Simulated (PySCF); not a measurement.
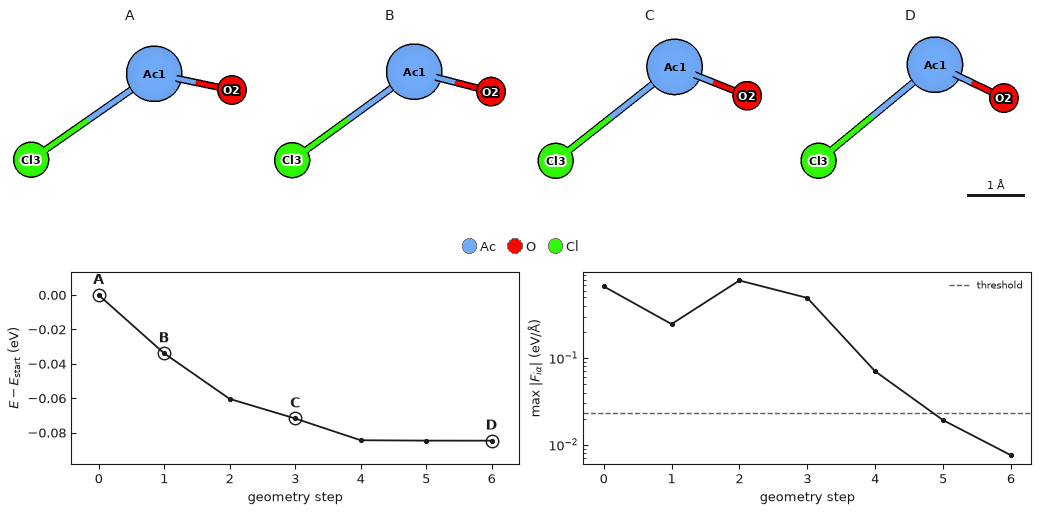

Frames of a relaxation of AcOCl, marked on the history of the run. Style: ball-and-stick. Shown at a tilt.

All numbers below come from RKS PBE0, Ac Stuttgart RSC 1997 with ECP60, O def2-SVP, Cl def2-SVP; non-relativistic Hamiltonian with scalar-relativistic core potentials; density fitting (PySCF). (symmetry kept (Cs))

**What happens along the run?**

O2 moves most after the best rigid fit: 0.20 Å. Largest moves by element: O 0.20 Å, Ac 0.19 Å, Cl 0.18 Å. Near-neighbour distances that change, for instance: Ac1–Cl3 2.762 → 2.727 Å, Ac1–O2 1.931 → 1.951 Å. Bond angles that change, for instance: O2–Ac1–Cl3 131.8° → 115.0°. Over 6 geometry steps the energy falls by 0.085 eV. Largest force component: 0.67 eV/Å at the start, 0.0076 eV/Å at the end. From step 0 to 1: Ac1 moves most (0.05 Å), energy −0.034 eV. From step 1 to 3: Ac and O atoms move most (0.10 Å), energy −0.038 eV. From step 3 to 6: O2 moves most (0.07 Å), energy −0.013 eV.

```tsv
step	E − E(0), eV	largest force component, eV/Å
0	0.0000	0.6722
1	-0.0339	0.2466
2	-0.0603	0.7851
3	-0.0717	0.4941
4	-0.0843	0.0703
5	-0.0846	0.0192
6	-0.0846	0.0076
```

Time and hardware: the PySCF run behind this (3 atoms in its input) took 24 s of wall time on 2 threads of AMD EPYC 9R45 (Zen 5). The host was shared, so the time is rough.
